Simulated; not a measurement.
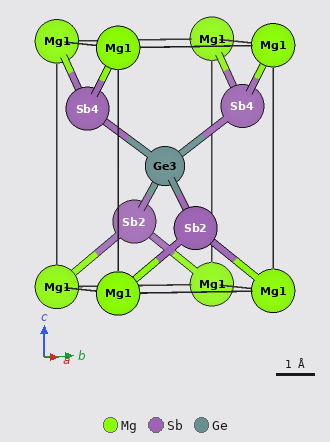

The structure as given in the input (ball-and-stick view of the cell of the calculation, seen at an oblique angle; atoms are numbered from 1 in the order of the input). An atom can appear more than once, as a periodic image.

## Single-point calculation of MgGeSb$_{2}$

- system: MgGeSb$_{2}$ (P-4m2, 4 atoms in the cell)
- method: DFT, r2SCAN, plane waves, PAW, no spin polarisation

The structure was built on a prototype by a generator; it need not be a known phase. The geometry comes from this level: r2SCAN. It belongs to a series of runs on one base structure; here: drawn settings. Figures and captions count atoms from 1; the log counts them from 0 in places.

## The program's output
```
Engine: dft, aarch64-unknown-linux-gnu
Pseudopotentials: kind: paw
Pseudopotential: Mg, paw, valence charge 10, recommended cutoff 500 eV (meta_gga), Mg.paw
Pseudopotential: Sb, paw, valence charge 15, recommended cutoff 500 eV (meta_gga), Sb.paw
Pseudopotential: Ge, paw, valence charge 14, recommended cutoff 500 eV (meta_gga), Ge.paw
Functional definition: r2SCAN
  parameter k0 = 0.174
  parameter k1 = 0.065
  parameter a1 = 4.9479
  exchange = r2scan_x(k0 = k0, k1 = k1, a1 = a1)
  correlation = r2scan_c
Crystal: 4 atoms, lattice volume = 125.885 Å³
Basis set: ecut = 500 eV, 3163 PW (Γ), exchange–correlation on 144×144×192 points (64 copies of the dense FFT grid, shifted against one another)
Bands: 33, of which v1, the nominal top of the filled ones, is band 27 counted from 1 (26 counted from 0)
Symmetry: 8 space group operations
Space group: P-4m2 (ITA 115), of the structure as read, at distance tolerance 5.0e-5 Å
k-points: 12 of 32
Non-local potential: Mg, projectors of the file, l = 0: 3, l = 1: 2, l = 2: 1
Non-local potential: Sb, projectors of the file, l = 0: 2, l = 1: 2, l = 2: 2, l = 3: 2
Non-local potential: Ge, projectors of the file, l = 0: 2, l = 1: 2, l = 2: 3, l = 3: 1
PAW form: soft (Blöchl's): semilocal exchange-correlation on the pseudo side does not see the compensation charge
PAW frozen core: Mg, regenerated for the run's functional (the file was generated under x = pbe(κ = 0.804, μ = 0.2195149727645171), c = pbe(β = 0.06672455060314922))
PAW frozen core: Sb, regenerated for the run's functional (the file was generated under x = pbe(κ = 0.804, μ = 0.2195149727645171), c = pbe(β = 0.06672455060314922))
PAW frozen core: Ge, regenerated for the run's functional (the file was generated under x = pbe(κ = 0.804, μ = 0.2195149727645171), c = pbe(β = 0.06672455060314922))
PAW one-centre angular grid: Mg, 302 points (default); XC on 224 Gauss nodes
PAW one-centre angular grid: Sb, 590 points (default); XC on 160 Gauss nodes
PAW one-centre angular grid: Ge, 590 points (default); XC on 160 Gauss nodes
Initial density: superposition of atomic densities (neutral atoms: chi_scale 0, normalization atom), corrected by the library's trained network
Initial wavefunctions: pseudopotential atomic-orbital guess
Functional: x = r2scan, c = r2scan; τ floored in thin density (d = 2e-4 eV/Å³)
SCF iter   1: F=—  HF=-19227.832264 eV  |F-HF|=—  |Δ(HF+E_count)|=         —  Δρ=4.86e-3  dr2=1.13e-2  dr2_τ=5.09e-3  ethr=1.77e-3  ⟨swp⟩=7.3  Hψ=1729  notcnv=0
preconditioner: auto → LDOS  [insulator: Δε(μ)=0.096 eV  Ē_g=8.358 eV  σ=0.020 eV  W_gap=0.72  n_scr=28 (ndim 8)  ℏωp=13.2 eV  f_vac=0.089  D(μ)=2.55/eV (n_scr^D=14)  ε∞_Penn≈3.5  β→1.0]
SCF iter   2: F=—  HF=-19227.868331 eV  |F-HF|=—  |Δ(HF+E_count)|=   3.61e-2  Δρ=2.37e-3  dr2=5.38e-3  dr2_τ=6.74e-5  ethr=2.08e-5  ⟨swp⟩=3.0  Hψ=922  notcnv=0  defer=17
SCF iter   3: F=—  HF=-19227.862599 eV  |F-HF|=—  |Δ(HF+E_count)|=   5.73e-3  Δρ=7.16e-4  dr2=7.80e-4  dr2_τ=6.92e-6  ethr=9.96e-6  ⟨swp⟩=2.1  Hψ=759  notcnv=0  defer=17
SCF iter   4: F=—  HF=-19227.862425 eV  |F-HF|=—  |Δ(HF+E_count)|=   1.74e-4  Δρ=2.65e-4  dr2=9.42e-5  dr2_τ=1.07e-6  ethr=1.44e-6  ⟨swp⟩=2.0  Hψ=581  notcnv=0  defer=17
SCF iter   5: F=—  HF=-19227.862443 eV  |F-HF|=—  |Δ(HF+E_count)|=   1.84e-5  Δρ=9.00e-5  dr2=1.22e-5  dr2_τ=2.80e-7  ethr=1.74e-7  ⟨swp⟩=2.0  Hψ=691  notcnv=0  defer=17
SCF iter   6: F=—  HF=-19227.862445 eV  |F-HF|=—  |Δ(HF+E_count)|=   1.96e-6  Δρ=3.88e-5  dr2=1.80e-6  dr2_τ=9.24e-8  ethr=2.26e-8  ⟨swp⟩=2.0  Hψ=655  notcnv=0  defer=17
SCF iter   7: F=—  HF=-19227.862444 eV  |F-HF|=—  |Δ(HF+E_count)|=   1.54e-6  Δρ=8.91e-6  dr2=1.05e-7  dr2_τ=4.57e-9  ethr=3.33e-9  ⟨swp⟩=2.0  Hψ=691  notcnv=0  defer=17
SCF iter   8: F=—  HF=-19227.862444 eV  |F-HF|=—  |Δ(HF+E_count)|=   5.19e-8  Δρ=1.99e-6  dr2=3.04e-9  dr2_τ=1.48e-10  ethr=1.95e-10  ⟨swp⟩=2.0  Hψ=657  notcnv=0  defer=17
SCF iter   9: F=—  HF=-19227.862444 eV  |F-HF|=—  |Δ(HF+E_count)|=   7.72e-9  Δρ=5.52e-7  dr2=2.82e-10  dr2_τ=1.70e-11  ethr=5.64e-12  ⟨swp⟩=2.0  Hψ=657  notcnv=0  defer=17
SCF iter  10: F=-19227.862444 eV  HF=-19227.862444 eV  |F-HF|=1.46e-11  |Δ(HF+E_count)|=  4.44e-10  Δρ=8.70e-8  dr2=8.30e-12  dr2_τ=2.73e-13  ethr=1.00e-12  ⟨swp⟩=8.7  Hψ=1870  notcnv=0
SCF 1 converged in 10 iterations: F = -19227.862444 eV  dr2 = 8.30e-12
  greatest PAW one-centre occupation: 1.000 electrons in one spin orbital (limit 2), on the Mg atom at site 0 (counted from 0), in its partial waves of l = 0
```

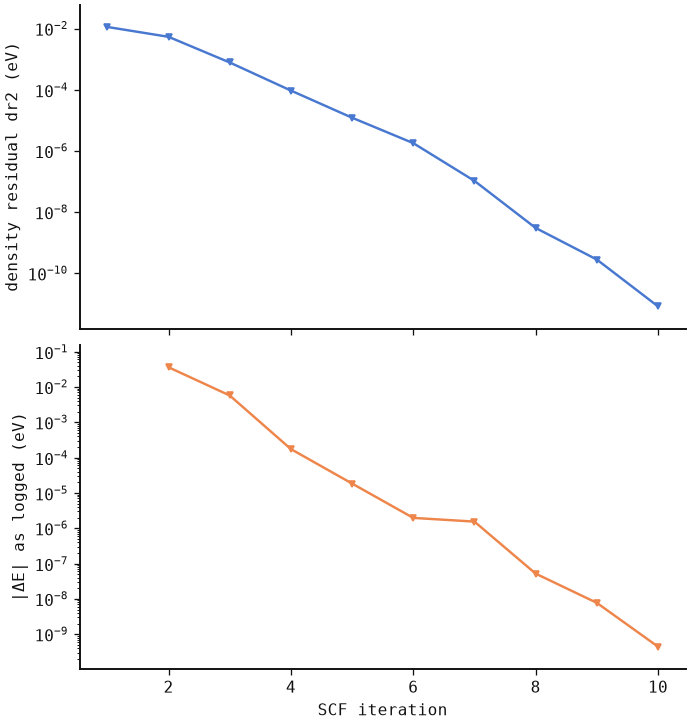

Convergence of the self-consistent field: density residual dr2 and size of the energy change against the SCF iteration. The residual falls at every step.

```
NSCF: frozen V_eff on 12 k-points
SCF converged after 10 iterations
Free energy (F): -19227.862444 eV
Harris-Foulkes:  -19227.862444 eV  (|F-HF|=1.46e-11)
Internal energy: -19227.859293 eV  (E = F + TS)
E sigma→0 (E₀):  -19227.860868 eV
Entropy (-TS):   -0.003151 eV (-0.788 meV/atom)
Fermi energy:    6.225334 eV
--- Per-component energies (eV) ---
  E_band       = -999.924787
  E_kinetic    = 597.918120
  E_local      = -8163.279015  (includes V_loc(G=0)·N_el)
  E_nonlocal   = 1242.321408
  E_hartree    = 3499.065464
  E_xc         = -349.358401
  E_vxc        = -310.536810  (∫ρ·V_xc dr)
  E_paw        = -11535.411351  (= ΣΔE_a)
  E_vpaw       = -1384.649873  (= ΣTr[D̂ρ^β])
  E_aug_tail   = 0.000013  (compensation charges beyond the density's cutoff)
  E_vtau       = 20.170451  (kinetic-family band-sum trace: ∫τ·v_τ [+ j·A + Jᵃ·Aᵃ] dr)
  E_ewald      = -4519.015630
  E_core_change = -0.099900  (= ΣΔE_core)
  E_smearing   = -0.003151  (= −TS)
  E_closure    = 0.000000  (closes the sum)
  Σ components = -19227.862444   (vs F -19227.862444, Δ=0.00e0)
--- Band table (eV; the first three rows and the last of 12) ---
  k-point 0: bands = ["-72.3663", "-37.4780", "-37.4780", "-37.4463", "-23.0768", "-23.0768", "-23.0730", "-23.0718", "-22.9702", "-22.9676", "-22.9400", "-22.9400", "-22.9154", "-22.9154", "-19.2652", "-19.2652", "-19.2634", "-19.2561", "-19.2424", "-5.5538", "-3.0136", "-0.3591", "3.5656", "3.5656", "5.7508", "5.7708", "6.3001", "6.3001", "7.3020", "9.3504", "9.3504", "9.5470", "9.8569"]
  k-point 1: bands = ["-72.3663", "-37.4780", "-37.4780", "-37.4463", "-23.0768", "-23.0768", "-23.0727", "-23.0719", "-22.9697", "-22.9681", "-22.9401", "-22.9401", "-22.9158", "-22.9151", "-19.2652", "-19.2652", "-19.2634", "-19.2560", "-19.2424", "-5.3694", "-3.6448", "0.8196", "3.5948", "3.7705", "3.7705", "5.6229", "5.6229", "7.0287", "7.2862", "9.8976", "10.5450", "10.6959", "10.6959"]
  k-point 2: bands = ["-72.3663", "-37.4781", "-37.4780", "-37.4463", "-23.0774", "-23.0768", "-23.0723", "-23.0703", "-22.9703", "-22.9684", "-22.9406", "-22.9401", "-22.9150", "-22.9136", "-19.2674", "-19.2650", "-19.2609", "-19.2557", "-19.2428", "-5.1917", "-3.0224", "-0.5444", "2.5738", "3.8270", "4.2333", "4.7752", "6.2046", "6.8005", "9.2280", "9.5739", "9.6252", "10.0615", "11.6870"]
  k-point 11: bands = ["-72.3663", "-37.4783", "-37.4783", "-37.4462", "-23.0789", "-23.0770", "-23.0680", "-23.0680", "-22.9706", "-22.9706", "-22.9419", "-22.9408", "-22.9110", "-22.9110", "-19.2680", "-19.2680", "-19.2564", "-19.2543", "-19.2439", "-2.9005", "-2.9005", "-2.8225", "2.3870", "3.0964", "3.3043", "3.3043", "3.7121", "8.7727", "10.0518", "10.1151", "10.1151", "10.6597", "10.6597"]
```

The run was set up as follows.

## Input file
```yaml
crystal:
  lattice:
    - [4.4024110267, 0.0, 0.0]
    - [0.0, 4.4024110267, 0.0]
    - [0.0, 0.0, 6.4951829317]
  atoms:
    - { symbol: Mg, position: [0.0, 0.0, 0.0] }
    - { symbol: Sb, position: [0.0, 0.5, 0.2607511156] }
    - { symbol: Ge, position: [0.5, 0.5, 0.5] }
    - { symbol: Sb, position: [0.5, 0.0, 0.7392488844] }
kpoints:
  mp_grid: { grid: [4, 4, 2] }
hamiltonian:
  xc: r2scan
scf:
  occupations: { method: fermi_dirac, width: 0.02 }
output:
  optics:
    e_range: [0, 20]
    de: 0.1
    sigma: 0.05
    scissors: 0
    scheme: fermi_dirac
    drude_damping: 0.2
    bands: auto
    kdotp_interpolation: "off"
```

Launch command:
```bash
dft run input.yaml --threads 4 --pin off --max-ram 3686MiB --backend cpu --events-out ev --progress --plain --runs-dir out
```

## Summary

```json
{"quantity": "outcome", "value": "converged"}
{"quantity": "space group (tolerance 0.01 Å)", "value": "P-4m2 (115)"}
{"quantity": "electrons treated", "value": "54"}
{"quantity": "free energy", "value": "−19227.8624 eV"}
{"quantity": "Fermi energy", "value": "6.225 eV"}
{"quantity": "band gap", "value": "none (metallic)"}
{"quantity": "hardware", "value": "4 threads of Arm Neoverse V2, 24 GiB of memory available, shared host"}
{"quantity": "wall time", "value": "19 s (CPU time 72 s)"}
{"quantity": "peak memory", "value": "1 GiB"}
```

## Remarks

Settings chosen away from the usual ones: drawn settings. Notes on the run: the optical spectrum is taken on partly filled bands. The k-point mesh is coarse for a cell of this size, so the results may not be converged.
